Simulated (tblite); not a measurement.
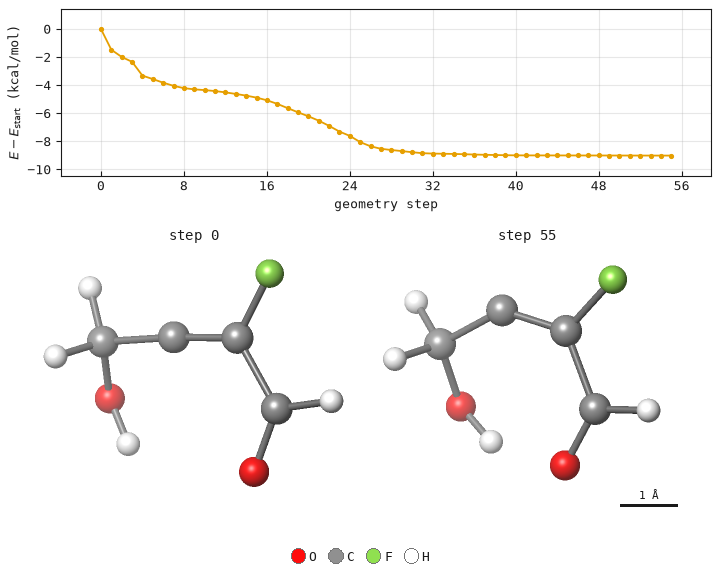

First and last geometry of a relaxation of C₄H₄FO₂ (multiplicity 2), with the history of the run. A ball-and-stick model, seen at a tilt.

Computed with GFN2-xTB geometry optimisation, gas phase (tblite). 

Q: Read the history and describe the run.

A: It converged. After 55 geometry steps the energy has fallen by 9.01 kcal/mol. The largest move after the best rigid fit is that of an H atom, 0.64 Å. By element the largest moves are H 0.64 Å, O 0.53 Å, C 0.48 Å, F 0.24 Å. Some distances before and after: C–F 1.339 → 1.358 Å, C–H 1.089 → 1.106 Å, C–O 1.219 → 1.204 Å, C–H 1.116 → 1.102 Å. Among the angles between lasting bonds that change: C–C–C 176.4° → 139.2°, C–C–O 108.9° → 114.4°, C–C–F 116.8° → 111.6°. The run took 0.25 s on 1 thread of Arm Neoverse V1, on a shared host.
